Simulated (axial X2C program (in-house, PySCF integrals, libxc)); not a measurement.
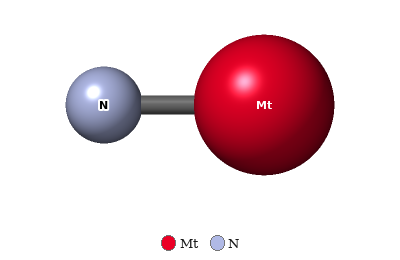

Figure 1. The molecule at the reference distance of 1.685 Å.

# MtN: relativistic diatomic calculation

System: MtN, single determinant with Ω = 2. The distance is the PBE0 minimum at charge 0.
Method: expectation values, HF and Kohn-Sham, two-component X2C with atomic mean-field Coulomb and Gaunt terms, Mt dyall-cv3z, N dyall-av3z (cores contracted) (axial X2C program (in-house, PySCF integrals, libxc)).

### Outcome

- outcome: HF not converged
- hardware: 1 thread of Arm Neoverse V2, 24 GiB of memory available, shared host
- wall time: 24 s
- peak memory: 0.55 GiB

### Diagnosis

The SCF did not converge for HF; the log shown is that of a level that did.

### The input
```
{"zs": [109, 7], "q": 0, "bas": ["dyall-cv3z", "dyall-av3z"], "r0": 1.85, "levels": ["PBE0", "HF", "B3LYP", "PBE50", "BP86"], "nst": 3}
```

The line is the task of a batch: nuclear charges, charge, bases, the levels to run, a first guess of the distance and further settings. This report covers the levels named above. The log is that of the reference distance, started from orbitals converged before.

Launched within a batch (the task file carries these settings):
```bash
python <driver script> task.json out
```

### The program's output
```
two-component X2C + atomic mean field  PBE0
basis functions 278  fitting functions 1231  grid points 5076
iter        total energy     max residual
   1     -43918.178272415     1.63e-05
   2     -43918.178272426     2.09e-05
   3     -43918.178272429     1.26e-05
   4     -43918.178272435     8.76e-06
   5     -43918.178272438     4.26e-06
   6     -43918.178272439     7.67e-07
converged
one-electron -59528.81794800  Coulomb 16115.65829312  exact exchange -168.43822570  xc functional -519.74495202  nuclear repulsion 239.62149076  atomic mean-field constant -56.45693060
```

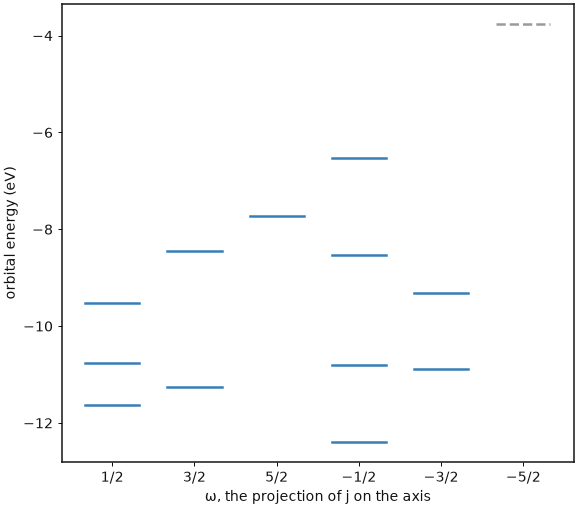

Figure 2. Orbital energies (PBE0) near the frontier at 1.69 Å, filled (solid) and empty (dashed). The highest filled spinor (−1/2; 32 % Mt p, 32 % N p) lies at −6.54 eV, the lowest empty one (−5/2; 96 % Mt d, 2 % N d) at −3.77 eV.
